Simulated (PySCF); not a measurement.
# Run report: RuHF, frequency calculation

The run: frequency calculation of RuHF. Method and program: RKS-based PBE0, Ru def2-TZVP with ECP28, H def2-TZVP, F def2-TZVP; non-relativistic Hamiltonian with a scalar-relativistic core potential; density fitting (PySCF 2.14.0).

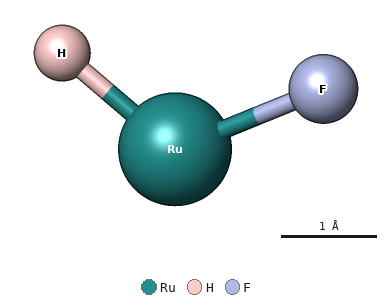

Figure 1. The structure as given in the input (ball-and-stick view, seen at a tilt). Sticks mark near contacts.

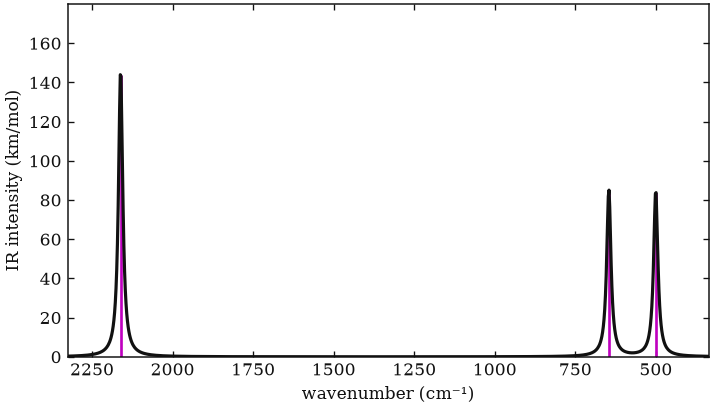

Figure 2. Harmonic infrared spectrum, unscaled: sticks (degenerate modes added up, dark ones marked on the axis) with a Lorentzian envelope of 16 cm⁻¹ full width, scaled to the tallest stick. 3 modes from 500 to 2161 cm⁻¹, none imaginary. The strongest line is at 2161 cm⁻¹ (144 km/mol). All modes, in cm⁻¹ (km/mol): 500 (84), 646 (84), 2161 (144).

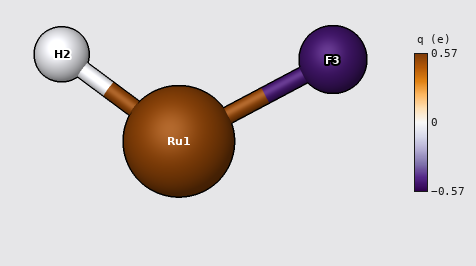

Figure 3. Mulliken charges, as the colour of each atom (ball-and-stick view, seen on its broad side; atoms are numbered from 1 in the order of the input). By element: Ru +0.54, H −0.03 and F −0.50 e.

These pictures come from the run below.

## Input file
```python
from pyscf import gto, scf, dft
mol = gto.M(atom='''
Ru    -0.231445     0.000000    -0.163186
H     -1.560402     0.000000     0.656932
F      1.324766     0.000000     0.840382''',
    basis={'Ru': 'def2-TZVP', 'H': 'def2-TZVP', 'F': 'def2-TZVP'},
    ecp={'Ru': 'def2-TZVP'},
    charge=0, spin=0)
mf = dft.RKS(mol, xc='PBE0')
mf.grids.atom_grid = (75, 302)
aux = {'Ru': 'def2-universal-JKFIT', 'H': 'def2-universal-JKFIT', 'F': 'def2-universal-JKFIT'}
mf = mf.density_fit(auxbasis=aux)
mf.conv_tol = 1e-09
mf.diis_space = 10
mf.max_cycle = 60
mf.verbose = 4
mf.kernel()
```

The script is an equivalent of the set-up of the self-consistent field. The run itself was carried out by a driver, which started from the orbitals of the step before it where there was one and computed the further properties.

Launch command:
```bash
OMP_NUM_THREADS=2 python axn.py task.json out
```

## The program's output
```
init E= -195.173700892642
  HOMO = -0.225043381601723  LUMO = -0.133971285533921  gap/eV = 2.47820
cycle= 1 E= -195.173700892643  delta_E= -3.98e-13  |g|= 3.91e-06  |ddm|= 5.14e-06
  HOMO = -0.225042133464442  LUMO = -0.13397032530381  gap/eV = 2.47819
Extra cycle  E= -195.173700892638  delta_E= 4.83e-12  |g|= 6.74e-06  |ddm|= 6.89e-06
converged SCF energy = -195.173700892638
```

## Results in brief

- outcome: converged
- total energy: −195.173701 hartree
- HOMO: −6.12 eV
- LUMO: −3.65 eV
- zero-point energy: 0.007536 hartree
- dipole moment: 3.24 D
- wavenumbers, lowest and highest: 500 and 2161 cm⁻¹
- hardware: 2 threads of Arm Neoverse V2, 112 GiB of memory available, shared host
- wall time: 20 s (CPU time 36 s)
- peak memory: 0.75 GiB

## Notes

The run takes a singlet; with an open-shell metal another spin state may lie lower.
